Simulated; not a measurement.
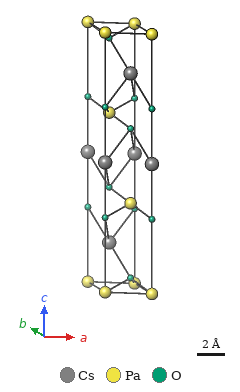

This is the input geometry for a relaxation of solid CsPaO₂ (built on the NaFeO2 type) (coarse preliminary run). The picture is a ball-and-stick view of the conventional cell (3 times the calculation's cell), seen slightly off an axis. Lengths and directions refer to the drawn axes.

Case: volume 19.341 Å^3/atom.

Level of theory: DFT PBEsol, scalar-relativistic, plane waves, PAW.

Input file:
```yaml
crystal:
  lattice:
    - [1.808775456, 1.0442969964, 6.8263638146]
    - [-1.808775456, 1.0442969964, 6.8263638146]
    - [0.0, -2.0885939929, 6.8263638146]
  atoms:
    - { symbol: Cs, position: [0.5, 0.5, 0.5] }
    - { symbol: Pa, position: [0.0, 0.0, 0.0], spin: 0.75 }
    - { symbol: O, position: [0.2874635767, 0.2874635767, 0.2874635767] }
    - { symbol: O, position: [0.7125364233, 0.7125364233, 0.7125364233] }
basis:
  ecutwfc: 420
  ecutrho_ratio: 4
kpoints:
  mp_grid: { grid: [6, 6, 6] }
hamiltonian:
  xc: pbesol
scf:
  occupations: { method: gaussian, width: 0.05 }
output:
  forces: true
  stress: true
  eigenvalues: true
  populations: true
magnetization:
  spin_polarized: true
relax:
  f_tol: 0.04
  max_steps: 40
  cell: { stress_tol: 0.4, fix: [volume] }
```

Question: Where does the relaxation end?

Answer: Over 2 accepted moves (3 points after the start) the energy falls by 36.4 meV per cell of the calculation. The largest force component goes from 0.39 to 0.0012 eV/Å. The pressure goes from 2.52 to −0.43 GPa. At 1 point the geometry stayed and the basis and grid were re-selected for the new cell (energy shift of 0.5 meV per cell of the calculation at most each time). The largest moves relative to the cell, 0.064 Å, are those of O3 and O4. O4 goes along +c. Cs and Pa stay in place. The drawn cell changes at constant volume: a = b 3.618 → 3.642 Å (+0.7 %), c 20.479 → 20.200 Å (−1.4 %). Among the contacts that change: Cs1–O3 3.238 → 3.173 Å, Pa2–O3 2.290 → 2.325 Å. Among the angles between lasting bonds that change: Cs1–O4–Pa2 154.4° → 156.7°, Cs1–O4–Cs1 67.9° → 70.1°, O3–Cs1–O4 112.1° → 109.9°. The space group stays R-3m (No. 166).

Step by step:

| step | E − E(0), meV/atom | largest force component, eV/Å | pressure, GPa | note |
| --- | --- | --- | --- | --- |
| 0 | 0.00 | 0.3932 | 2.52 |  |
| 1 | -7.85 | 0.0335 | -0.94 |  |
| 2 | -8.97 | 0.0018 | -0.42 |  |
| 3 | -9.10 | 0.0012 | -0.43 | same geometry, new basis |

Final geometry:

```xyz
4
Lattice="1.8212 1.0515 6.7335 -1.8212 1.0515 6.7335 0.0000 -2.1029 6.7335" Properties=species:S:1:pos:R:3 pbc="T T T"
Cs    0.0000    0.0000   10.1002
Pa    0.0000    0.0000   20.2005
O     0.0000    0.0000    5.7427
O     0.0000    0.0000   14.4578
```

The end point in the same view:

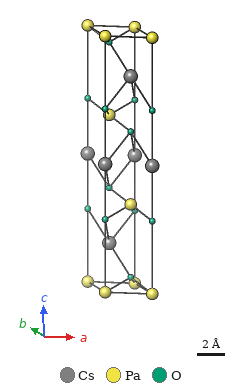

The PBEsol fixed-volume relaxation behind this (4 atoms in its input) took 27 s of wall time on 4 threads (processor not recorded). The program was a development build.
